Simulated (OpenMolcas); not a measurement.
Run report: AlH3O (charge +1), single-point calculation (part 1 of 2)

AlH3O (AlH2(OH)), charge +1, multiplicity 2, computed with HF/STO-3G, ROHF (OpenMolcas 26.06).

The geometry is that of the parent species in another charge or spin state. The geometry comes from this level: GFN2-xTB.

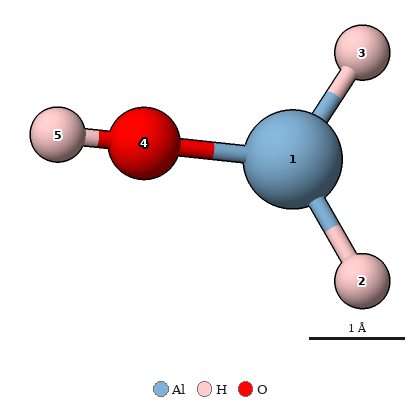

**Figure 1.** The structure (ball-and-stick view, seen at a tilt; atoms are numbered from 1 in the order of the input). Sticks mark near contacts.

### Input
```
* AlH3O Hartree-Fock
&gateway
baslib=$CurrDir
coord
5
bohr
Al     0.51357087     0.85249325    -0.20649037
H      3.39957950     0.78845043    -0.41834757
H     -0.90899606     3.34294441    -0.58923550
O     -1.04964838    -1.73860473     0.42832532
H     -1.95450594    -3.24528337     0.78574812
basis=STO-3G
group=NoSym
&seward
&scf
uhf
charge=1
spin=2
scramble=0.25
prorbitals=1 1
&rasscf
fileorb=$Project.UnaOrb
spin=2
nactel=1 0 0
inactive=11
ras2=1
outorbitals=Canonical
orblisting=Nothing
```

Machine: 1 thread of Arm Neoverse V1, 112 GiB of memory available, shared host.

Command:
```bash
export MOLCAS_MEM=1860
pymolcas step1.inp > step1.log
```

### What the program printed
```
--- Start Module: gateway ---

                                              &GATEWAY

                       available to each process: 1.9 GB of memory, 1 thread

 Basis Set     1 Label: AL.STO-3G
 Basis set is read from library:.
 basistype.tbl is not found

 Basis Set     2 Label: H.STO-3G
 Basis set is read from library:.
 basistype.tbl is not found

 Basis Set     3 Label: O.STO-3G
 Basis set is read from library:.
 basistype.tbl is not found

 Basis Set     4 Label: H.STO-3G
 Basis set is read from library:.
 basistype.tbl is not found

++    Symmetry information:
      ---------------------

                    Character Table for C1

                             E
                    a        1  x, y, xy, Rz, z, xz, Ry, yz, Rx, I
--

++    Basis set information:
      ----------------------

      Basis set label: AL.STO-3G.........

      Electronic valence basis set:
      ------------------
      Associated Effective Charge  13.000000 au
      Associated Actual Charge     13.000000 au
      Nuclear Model: Point charge

      Shell  nPrim  nBasis  Cartesian Spherical Contaminant
         s       9       3        X
         p       6       2        X

      Basis set label: H.STO-3G.........

      Electronic valence basis set:
      ------------------
      Associated Effective Charge   1.000000 au
      Associated Actual Charge      1.000000 au
      Nuclear Model: Point charge

      Shell  nPrim  nBasis  Cartesian Spherical Contaminant
         s       3       1        X

      Basis set label: O.STO-3G.........

      Electronic valence basis set:
      ------------------
      Associated Effective Charge   8.000000 au
      Associated Actual Charge      8.000000 au
      Nuclear Model: Point charge

      Shell  nPrim  nBasis  Cartesian Spherical Contaminant
         s       6       2        X
         p       3       1        X

      Basis set label: H.STO-3G.........

      Electronic valence basis set:
      ------------------
      Associated Effective Charge   1.000000 au
      Associated Actual Charge      1.000000 au
      Nuclear Model: Point charge

      Shell  nPrim  nBasis  Cartesian Spherical Contaminant
         s       3       1        X
--

++    Molecular structure info:
      -------------------------

                    ************************************************
                    **** Cartesian Coordinates / bohr, angstrom ****
                    ************************************************

     Center  Label                x              y              z                     x              y              z
        1      AL1              0.513571       0.852493      -0.206490              0.271770       0.451120      -0.109270
        2      H2               3.399580       0.788450      -0.418348              1.798980       0.417230      -0.221380
        3      H3              -0.908996       3.342944      -0.589236             -0.481020       1.769010      -0.311810
        4      O4              -1.049648      -1.738605       0.428325             -0.555450      -0.920030       0.226660
        5      H5              -1.954506      -3.245283       0.785748             -1.034280      -1.717330       0.415800

                    ***************************************
                    *    InterNuclear Distances / bohr    *
                    ***************************************

               1 AL1           2 H2            3 H3            4 O4            5 H5
    1 AL1      0.000000
    2 H2       2.894483        0.000000
    3 H3       2.893534        5.011833        0.000000
    4 O4       3.091995        5.186376        5.184337        0.000000
    5 H5       4.885459        6.810807        6.810904        1.793488        0.000000

                    *******************************************
                    *    InterNuclear Distances / angstrom    *
                    *******************************************

               1 AL1           2 H2            3 H3            4 O4            5 H5
    1 AL1      0.000000
    2 H2       1.531694        0.000000
    3 H3       1.531192        2.652148        0.000000
    4 O4       1.636213        2.744512        2.743433        0.000000
    5 H5       2.585274        3.604124        3.604175        0.949073        0.000000

                    **************************************
                    *    Valence Bond Angles / degree    *
                    **************************************
                          Atom centers                 Phi
                      2 H2       1 AL1      3 H3       119.97
--

            Nuclear Potential Energy             53.31964853 au

--- Stop Module: gateway /rc=_RC_ALL_IS_WELL_ ---

--- Start Module: seward ---

                                              &SEWARD

                       available to each process: 1.9 GB of memory, 1 thread

               SEWARD will generate:
                  Multipole Moment integrals up to order  2
                  Kinetic Energy integrals
                  Nuclear Attraction integrals (point charge)
                  One-Electron Hamiltonian integrals
                  Velocity integrals
                  Orbital angular momentum around ( -0.0520  -0.0851   0.0230 )
                  Velocity quadrupole around ( -0.0520  -0.0851   0.0230 )
                  Two-Electron Repulsion integrals

                   Integrals are discarded if absolute value <: 1.00E-14
                   Integral cutoff threshold is set to       <: 1.00E-16

            Nuclear Potential Energy             53.31964853 au

      Basis set specifications :
      Symmetry species         a
      Basis functions           17

--- Stop Module: seward /rc=_RC_ALL_IS_WELL_ ---

--- Start Module: scf ---

                                                &SCF

                       available to each process: 1.9 GB of memory, 1 thread

++    Input section:
      --------------

      Header of the integral files:

      Cartesian coordinates in angstrom:
      -----------------------------------------------------
      No.  Label        X            Y            Z
      -----------------------------------------------------
       1   AL1        0.27177000   0.45112000  -0.10927000
       2   H2         1.79898000   0.41723000  -0.22138000
       3   H3        -0.48102000   1.76901000  -0.31181000
       4   O4        -0.55545000  -0.92003000   0.22666000
       5   H5        -1.03428000  -1.71733000   0.41580000
      -----------------------------------------------------
      Nuclear repulsion energy =   53.31964853
--

++    Orbital specifications:
      -----------------------

      Symmetry species               1
                                     a
      Frozen orbitals                0
      Start temperature = 0.500
      End temperature   = 0.010
      Temperature Factor= 0.460
      Deleted orbitals               0
      Total number of orbitals      17
      Number of basis functions     17
--

      Molecular charge                           1.000

++    Optimization specifications:
      ----------------------------

      SCF Algorithm: Conventional USCF
      D(i)-D(i-1) density differences are used
      Number of density matrices in core                 5
      Maximum number of NDDO SCF iterations            400
      Maximum number of HF SCF iterations              400
      Threshold for SCF energy change             1.00E-09
      Threshold for density matrix                1.00E-04
      Threshold for Fock matrix                   1.50E-04
      Threshold for linear dependence             1.00E-09
      Threshold at which DIIS is turned on        1.50E-01
      Maximum depth in the DIIS procedure                5
      Maximum depth in the BFGS Hessian update          30
      Threshold at which QNR/C2DIIS is turned on  7.50E-02
      Threshold for Norm(delta) (QNR/C2DIIS)      1.00E-03
      All orbitals punched on: UHFORB
--

      Input vectors read from INPORB
      Orbital file label: *Guess orbitals
      Start orbitals are scrambled in order to introduce symmetry breaking

++ Convergence information
                               UHF SCF        iterations: Energy and convergence statistics

Iter     Tot. SCF        One-elec.       Two-elec.     Energy      Max Dij or  Max Fij      DNorm      TNorm      AccCon     Time
         Energy          Energy          Energy        Change      Delta Norm                                                in Sec.
   1  -310.457951532  -534.640520530   170.862920467   0.00E+00    1.33E-01*   8.80E+00*    7.40E+00   6.13E+01   None         0.
   2  -312.335964983  -537.153402387   171.497788872  -1.88E+00*   3.50E-01*   4.42E-01*    4.21E+00   6.11E+01   EDIIS        0.
   3  -313.820779403  -536.931154642   169.790726708  -1.48E+00*   1.87E-01*   1.84E-01*    3.65E+00   6.10E+01   EDIIS        0.
   4  -314.145757210  -540.050902299   172.585496558  -3.25E-01*   6.01E-01*   1.76E-01*    1.46E+00   6.13E+01   EDIIS        0.
   5  -314.247928842  -537.195331282   169.627753909  -1.02E-01*   2.52E-01*   1.50E-01*    1.51E+00   6.10E+01   EDIIS        0.
   6  -314.323842221  -538.857166293   171.213675541  -7.59E-02*   4.38E-01*   8.41E-02*    8.89E-01   6.11E+01   EDIIS        0.
   7  -314.350419370  -537.707761350   170.037693449  -2.66E-02*   1.44E-01*   8.42E-02*    5.79E-01   6.10E+01   EDIIS        0.
   8  -314.365026231  -537.867393354   170.182718591  -1.46E-02*   1.98E-01*   3.96E-02*    3.48E-01   6.10E+01   EDIIS        0.
   9  -314.373201408  -537.665764168   169.972914229  -8.18E-03*   1.28E-01*   2.66E-02*    2.47E-01   6.10E+01   EDIIS        0.

       Fermi aufbau procedure completed!
      nOcc(alpha)=   12
      nOcc(beta) =   11

  10  -314.377747607  -537.622702826   169.925306687  -4.55E-03*   1.42E-02*   6.36E-02*    1.83E-01   6.10E+01   c2DIIS       0.
  11  -314.382043087  -537.560836902   169.859145284  -4.30E-03*   2.75E-02*   5.16E-03*    1.02E-01   6.10E+01   QNRc2DIIS    0.
  12  -314.382311560  -537.521403977   169.819443886  -2.68E-04*   4.26E-02*   4.04E-03*    4.57E-02   6.10E+01   QNRc2DIIS    0.
  13  -314.382508093  -537.512381204   169.810224580  -1.97E-04*   2.65E-02*   3.83E-03*    6.49E-02   6.10E+01   QNRc2DIIS    0.
  14  -314.382578545  -537.513789898   169.811562822  -7.05E-05*   3.11E-02*   3.71E-03*    3.84E-02   6.10E+01   QNRc2DIIS    0.
  15  -314.382612136  -537.515590219   169.813329552  -3.36E-05*   1.07E-02*   3.56E-03*    4.49E-02   6.10E+01   QNRc2DIIS    0.
  16  -314.382649621  -537.517397354   169.815099201  -3.75E-05*   1.60E-01*   3.50E-03*    1.45E-02   6.10E+01   QNRc2DIIS    0.
  17  -314.383010386  -537.534808297   169.832149380  -3.61E-04*   5.60E-02*   3.68E-03*    2.16E-01   6.10E+01   QNRc2DIIS    0.
  18  -314.383151870  -537.530802673   169.828002271  -1.41E-04*   2.96E-01*   3.16E-03*    7.70E-02   6.10E+01   QNRc2DIIS    0.
  19  -314.383583358  -537.530001756   169.826769867  -4.31E-04*   3.92E-02*   1.60E-03*    4.12E-01   6.10E+01   QNRc2DIIS    0.
  20  -314.383602129  -537.533165712   169.829915052  -1.88E-05*   1.12E-02*   2.02E-04*    5.36E-02   6.10E+01   QNRc2DIIS    0.
  21  -314.383602789  -537.530647007   169.827395687  -6.60E-07*   2.81E-03*   4.76E-05     1.58E-02   6.10E+01   QNRc2DIIS    0.
  22  -314.383602858  -537.530755305   169.827503916  -6.89E-08*   5.99E-04    2.51E-05     3.94E-03   6.10E+01   QNRc2DIIS    0.
  23  -314.383602877  -537.530888743   169.827637334  -1.97E-08*   1.45E-04    8.77E-06     9.64E-04   6.10E+01   QNRc2DIIS    0.
  24  -314.383602879  -537.530890970   169.827639560  -1.91E-09*   6.48E-05    5.21E-06     2.42E-04   6.10E+01   QNRc2DIIS    0.
  25  -314.383602880  -537.530857645   169.827606235  -3.97E-10    1.10E-05    1.74E-06     1.03E-04   6.10E+01   QNRc2DIIS    0.

       Convergence after  25 Iterations
--

 *****************************************************************************************************************************
 *                                             SCF/KS-DFT Program, Final results                                             *
 *                                                       Final Results                                                       *
 *****************************************************************************************************************************

::    Total SCF energy                               -314.3836028796
      One-electron energy                            -537.5308576454
      Two-electron energy                             169.8276062345
      Nuclear repulsion energy                         53.3196485314
      Kinetic energy (interpolated)                   309.7058372361
      Virial theorem                                    1.0151038989
      Total spin, S(S+1)                                0.7563691799
      Total spin, S                                     0.5031795352
      Max non-diagonal density matrix element           0.0000043813
      Max non-diagonal Fock matrix element              0.0000010067

      All orbitals with orbital energies smaller than  E(LUMO)+0.5 are printed

++    Molecular orbitals:
      -------------------
```

The OpenMolcas run behind this (5 atoms in its input) needed 2.6 s of wall time on one thread of Arm Neoverse V1. The machine was shared, so the time is rough.
